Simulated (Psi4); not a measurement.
# U-wB97X-V/6-311+G(d,p) run of SiNH4O (SMILES N[SiH]O)

Aim: the vertical ionisation energy of SiNH4O at U-wB97X-V/6-311+G**, from 2 runs. 

The calculation is run with Psi4 1.11.

2 further runs of the same task are left out: 1 that didn't finish, 1 set aside as unsound or not needed. Runs told in other sessions of the task aren't counted.

## Step 1: Starting point

SiNH4O: 7 atoms, total charge 0, spin state doublet. As SMILES, `N[SiH]O`. Geometry: relaxed at PBE0-D4/def2-TZVP. This is one conformer, not always the lowest.

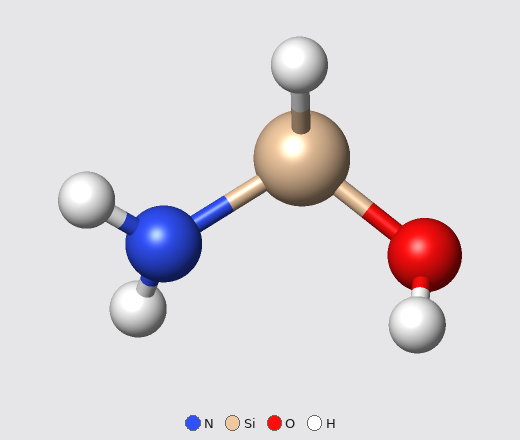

The structure, seen from a chosen angle (nitrogen blue, silicon light orange, oxygen red, hydrogen white).

## Step 2: A single-point energy at U-wB97X-V/6-311+G(d,p)

The input, calc.dat:

```
memory 2200 MB

molecule geom {
  0 2
  N
  Si 1 r2
  O 2 r3 1 a3
  H 1 r4 2 a4 3 d4
  H 1 r5 4 a5 2 d5
  H 2 r6 3 a6 1 d6
  H 3 r7 2 a7 6 d7

  r2 = 1.722728
  r3 = 1.649459
  a3 = 109.41018
  r4 = 1.008413
  a4 = 120.53013
  d4 = -64.39333
  r5 = 1.008827
  a5 = 110.77865
  d5 = 145.09283
  r6 = 1.500098
  a6 = 112.71261
  d6 = 115.50188
  r7 = 0.961323
  a7 = 115.83471
  d7 = 79.12854
  units angstrom
  symmetry c1
}

set basis 6-311+G**
set reference uks
set puream true
set e_convergence 1e-09
set d_convergence 1e-08
set scf_type pk
set dft_radial_points 99
set dft_spherical_points 590
set maxiter 100

energy("wb97x-v")
```

Started as:

```
$ psi4 -n 1 calc.dat calc.out
```

calc.out:

```text
[...]
  Running in c1 symmetry.
[...]
  Nuclear repulsion =  111.033663723902166
[...]
  Multiplicity = 2
[...]
  Nalpha       = 17
  Nbeta        = 16
[...]
    Number of basis functions: 98
[...]
   @UKS iter   1:  -421.55987722559678   -4.56421e-01   8.99785e-03 DIIS/ADIIS
[...]
   @UKS iter  13:  -421.84652043870813   -4.49063e-12   3.53767e-09 DIIS
[...]
   @S^2 Observed:                7.518723419E-01
[...]
    Orbital Energies [Eh]
    ---------------------
    Alpha Occupied:
       1A    -66.150295     2A    -19.210621     3A    -14.401026
       4A     -5.405968     5A     -3.758340     6A     -3.756447
       7A     -3.754758     8A     -1.137654     9A     -0.994598
      10A     -0.680302    11A     -0.619822    12A     -0.598571
      13A     -0.502508    14A     -0.478814    15A     -0.437703
      16A     -0.410457    17A     -0.283225
    Alpha Virtual:
      18A      0.048995    19A      0.060795    20A      0.074465
      21A      0.083038    22A      0.140155    23A      0.144455
      24A      0.158481    25A      0.174486    26A      0.194766
[...]
  @UKS Final Energy:  -421.84652043870813
   => Energetics <=
    Nuclear Repulsion Energy =            111.0336637239021655
    One-Electron Energy =                -802.4259458954084039
    Two-Electron Energy =                 296.9555853733605204
    DFT Exchange-Correlation Energy =     -27.5448230074611047
    Empirical Dispersion Energy =           0.0000000000000000
    VV10 Nonlocal Energy =                  0.1349993668987487
    Total Energy =                       -421.8465204387081258
  UHF NO Occupations:
  HONO-2 :   15  A 1.9997467
  HONO-1 :   16  A 1.9994233
[...]
 Multipole Moments:
 ------------------------------------------------------------------------------------
     Multipole            Electronic (a.u.)      Nuclear  (a.u.)        Total (a.u.)
 ------------------------------------------------------------------------------------
 L = 1.  Multiply by 2.5417464519 to convert [e a0] to [Debye]
 Dipole X            :          1.0763679           -1.2071784           -0.1308105
 Dipole Y            :         -0.4480362            0.6099995            0.1619633
 Dipole Z            :          1.6686664           -2.5995815           -0.9309151
 Magnitude           :                                                    0.9539111
[...]
```

Run time: 85 s. Hardware: 1 thread of Intel Xeon 6975P-C (Granite Rapids), shared host; peak memory 0.95 GiB.

## Step 3: The singlet cation

The input, calc.py:

```python
import psi4

psi4.set_memory('2200 MB')
psi4.set_num_threads(1)
psi4.core.set_output_file('h4nosi.out', False)

m = psi4.geometry("""
1 1
N
Si 1 1.722728
O 2 1.649459 1 109.41018
H 1 1.008413 2 120.53013 3 -64.39333
H 1 1.008827 4 110.77865 2 145.09283
H 2 1.500098 3 112.71261 1 115.50188
H 3 0.961323 2 115.83471 6 79.12854
symmetry c1
""")

psi4.set_options({
    'basis': '6-311+G**',
    'reference': 'rks',
    'puream': True,
    'e_convergence': 1e-09,
    'd_convergence': 1e-08,
    'scf_type': 'pk',
    'dft_radial_points': 99,
    'dft_spherical_points': 590,
})

e_tot, wfn = psi4.energy('wb97x-v', molecule=m, return_wfn=True)
print(f'wb97x-v energy: {e_tot:.10f} Eh')
```

Started as:

```
$ python calc.py
```

h4nosi.out:

```text
[...]
  Running in c1 symmetry.
[...]
  Nuclear repulsion =  111.033663723902166
[...]
  Multiplicity = 1
[...]
  Nalpha       = 16
  Nbeta        = 16
[...]
    Number of basis functions: 98
[...]
   @RKS iter   1:  -421.29084737418253   -1.87392e-01   8.46474e-03 ADIIS/DIIS
[...]
   @RKS iter  13:  -421.55848027917142   -3.18323e-12   3.14896e-09 DIIS
[...]
    Orbital Energies [Eh]
    ---------------------
    Doubly Occupied:
       1A    -66.457885     2A    -19.446448     3A    -14.658427
       4A     -5.709194     5A     -4.063984     6A     -4.057573
       7A     -4.056108     8A     -1.368216     9A     -1.235147
      10A     -0.917486    11A     -0.855276    12A     -0.834748
      13A     -0.744492    14A     -0.705709    15A     -0.666849
      16A     -0.636278
[...]
  @RKS Final Energy:  -421.55848027917142
   => Energetics <=
    Nuclear Repulsion Energy =            111.0336637239021655
    One-Electron Energy =                -793.8760171489416280
    Two-Electron Energy =                 288.5441688148320054
    DFT Exchange-Correlation Energy =     -27.3926840941226288
    Empirical Dispersion Energy =           0.0000000000000000
    VV10 Nonlocal Energy =                  0.1323884251586723
    Total Energy =                       -421.5584802791714196
[...]
 Multipole Moments:
 ------------------------------------------------------------------------------------
     Multipole            Electronic (a.u.)      Nuclear  (a.u.)        Total (a.u.)
 ------------------------------------------------------------------------------------
 L = 1.  Multiply by 2.5417464519 to convert [e a0] to [Debye]
 Dipole X            :          1.3058329           -1.2071784            0.0986545
 Dipole Y            :          0.4081002            0.6099995            1.0180998
 Dipole Z            :          1.9318190           -2.5995815           -0.6677625
 Magnitude           :                                                    1.2215427
[...]
```

The script printed:

```text
wb97x-v energy: -421.5584802792 Eh
```

It took 76 s on 1 thread of Intel Xeon 6975P-C (Granite Rapids), shared host; peak memory 0.94 GiB.

## Step 4: Outcome

At U-wB97X-V/6-311+G**:

| quantity | value |
| --- | --- |
| doublet SiNH4O: total energy | -421.84652 Eh |
| doublet SiNH4O: dipole moment | 2.42 D |
| doublet SiNH4O: HOMO energy (highest over α and β) | -7.71 eV |
| doublet SiNH4O: LUMO energy (lowest over α and β) | -0.13 eV |
| doublet SiNH4O: ⟨S²⟩ | 0.752 |
| singlet cation: total energy | -421.55848 Eh |
| singlet cation: HOMO energy | -17.31 eV |
| singlet cation: LUMO energy | -7.89 eV |
| singlet cation: HOMO–LUMO gap | 9.43 eV |
| vertical ionisation energy (to the singlet cation) | 7.838 eV |

Removing an electron at fixed nuclei costs 7.84 eV (756 kJ/mol).
